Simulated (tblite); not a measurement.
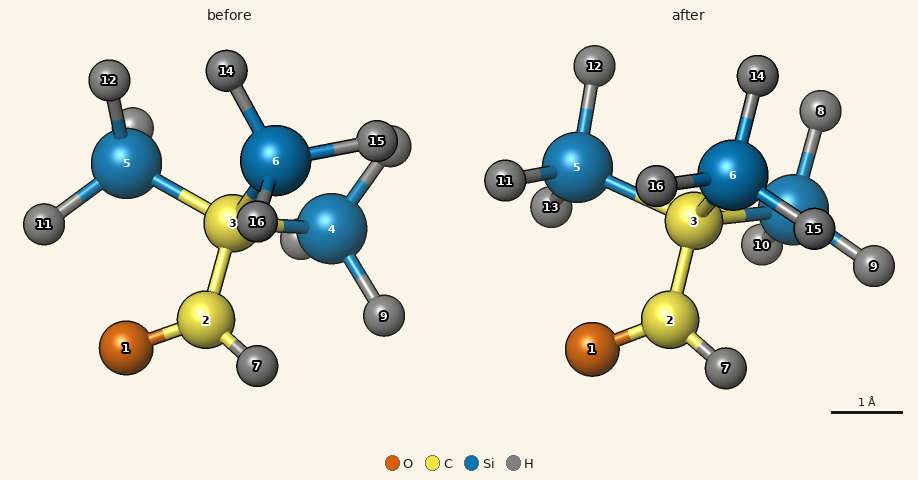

The structure of C$_{2}$H$_{10}$OSi$_{3}$ before (left) and after (right) a relaxation, at one scale.

A ball-and-stick model, seen from a free direction.

Method: tblite, GFN2-xTB geometry optimisation, gas phase. 

### Describe what moved and what it gained.

The atom that moves furthest after the best rigid fit is H15 (1.53 Å). By element the largest moves are H 1.53 Å, Si 0.30 Å, O 0.21 Å, C 0.20 Å. Near-neighbour distances that change, for instance: C3–Si5 1.843 → 1.922 Å, O1–Si5 2.721 → 2.643 Å, C3–Si4 1.845 → 1.909 Å, C3–Si6 1.869 → 1.909 Å. Bond angles that change, for instance: C2–C3–Si5 107.5° → 102.1°, C3–Si4–H9 104.2° → 109.5°, C3–Si5–H13 115.2° → 110.1°. Among other motions, groups turn about C3–Si5 by about 55°, C3–Si6 by about 55°, C3–Si4 by about 25°. After 138 geometry steps the energy has fallen by 0.784 eV.

The GFN2-xTB geometry optimisation behind this (16 atoms in its input) needed 1.1 s on one thread of Intel Xeon Platinum 8488C, with a peak memory of 0.18 GiB. The host was shared, so the time is rough.
